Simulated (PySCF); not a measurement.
C₆H₁₂Si (SMILES C#CCC[SiH](C)C)

The calculation's input:

```
{"job": {"kind": "nmr", "xc": "PBE0", "basis": "pcSseg-1"}, "charge": 0, "multiplicity": 1}
C      3.946929    -0.188580     1.200542
C      2.855654     0.241512     0.962666
C      1.523749     0.715804     0.647211
C      0.746030    -0.319840    -0.170734
Si    -1.008103     0.268044    -0.642877
C     -1.816160    -1.046363    -1.752808
C     -2.062370     0.519207     0.922373
H      4.907364    -0.550589     1.417077
H      0.994854     0.929185     1.579967
H      1.605228     1.649971     0.084587
H      0.695918    -1.248411     0.401733
H      1.316080    -0.549018    -1.072991
H     -0.903868     1.547607    -1.371679
H     -1.899261    -2.002344    -1.243899
H     -2.816014    -0.745793    -2.049152
H     -1.240400    -1.207784    -2.658631
H     -2.127877    -0.392976     1.509674
H     -3.075397     0.814200     0.665304
H     -1.652159     1.293297     1.564176
```

Run with:

```sh
OMP_NUM_THREADS=1 python probes_run.py task.json out
```

Geometry: GFN2-xTB.

The calculation used PBE0/pcSseg-1, SCF density, gas phase, non-relativistic in PySCF.

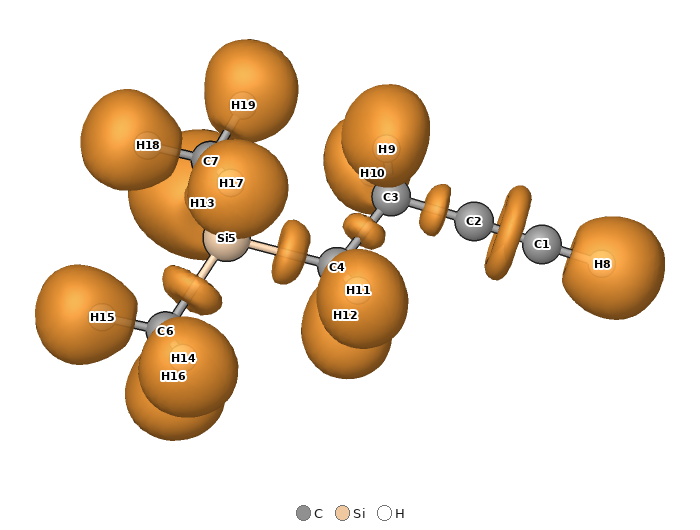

Figure 1. Isosurface of the ELF at 0.85 (orange), seen at a tilt. Core shells and regions of very low density are left out.

**Identify the bonds, lone pairs and shells in this picture.**

The ELF exceeds this value in three regions between bonded C–C atoms (shared pairs), three regions between bonded C–Si atoms (shared pairs) and twelve regions around hydrogen nuclei. Profiles from the grid: C–C (1.20 Å): the ELF peaks at about 0.85 between the atoms: a multiple bond. C–Si (1.90 Å): the ELF peaks at about 0.95 between the atoms, as expected for a shared electron pair.

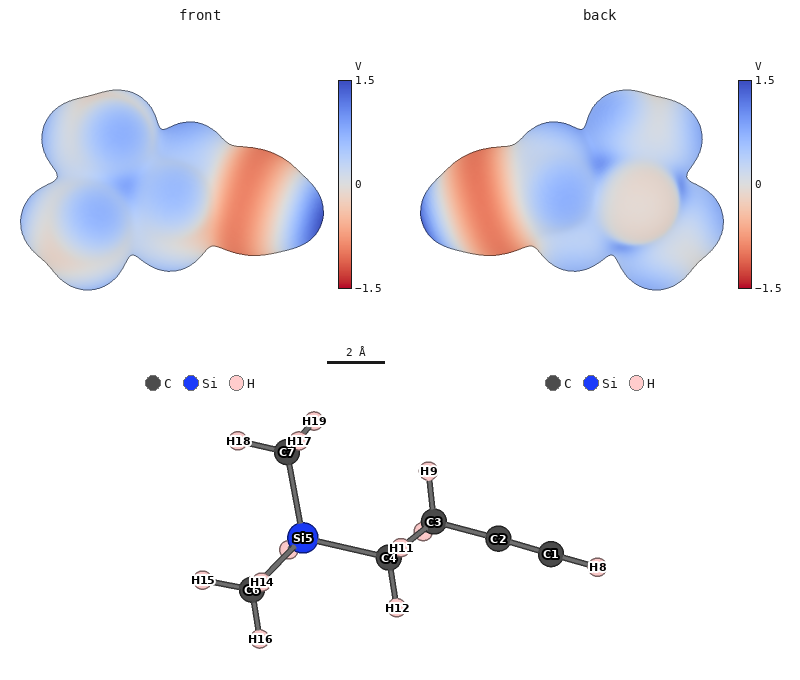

Figure 2. The molecular electrostatic potential painted on the density surface at 0.002 e/bohr³, seen from the front and from behind; red is negative and blue positive. The bare structure is drawn below in the same view.

**Which sites attract a positive test charge, and which a negative one?**

A positive charge is drawn to the negative regions and a negative charge to the positive ones. The most negative region (about −1.0 V) lies over C1 and C2, the most positive (about +1.3 V) over H8.

**How polar is the molecule by this calculation?**

Its dipole moment is 0.99 D.

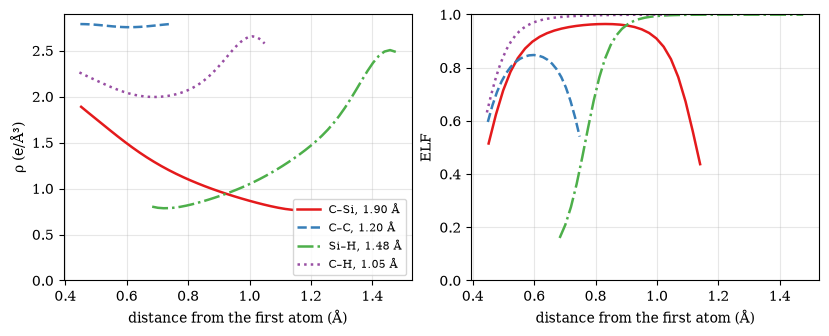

Figure 3. Electron density and electron localisation function along straight lines between neighbouring atoms. The curves leave out the atomic cores.

**Compare the contacts.**

C–Si (1.90 Å): ρ is about 0.92 e/Å³ halfway; the ELF peaks at about 0.95 between the atoms (a covalent bond).
C–C (1.20 Å): ρ is about 2.8 e/Å³ halfway; the ELF peaks at about 0.85 between the atoms; a short, multiple covalent bond.
Si–H (1.48 Å): ρ at the midpoint is about 0.79 e/Å³; the ELF climbs to about 1 towards the hydrogen, as it does in any bond to H.
C–H (1.05 Å): ρ is about 2.1 e/Å³ halfway; the ELF climbs to about 1 towards the hydrogen (an ordinary covalent bond to hydrogen).

Timing: the PBE0/pcSseg-1 NMR shielding run behind this (19 atoms in its input) needed 66 s of wall time on one thread of Arm Neoverse N1, with a peak memory of 0.83 GiB. The host was shared with other jobs.
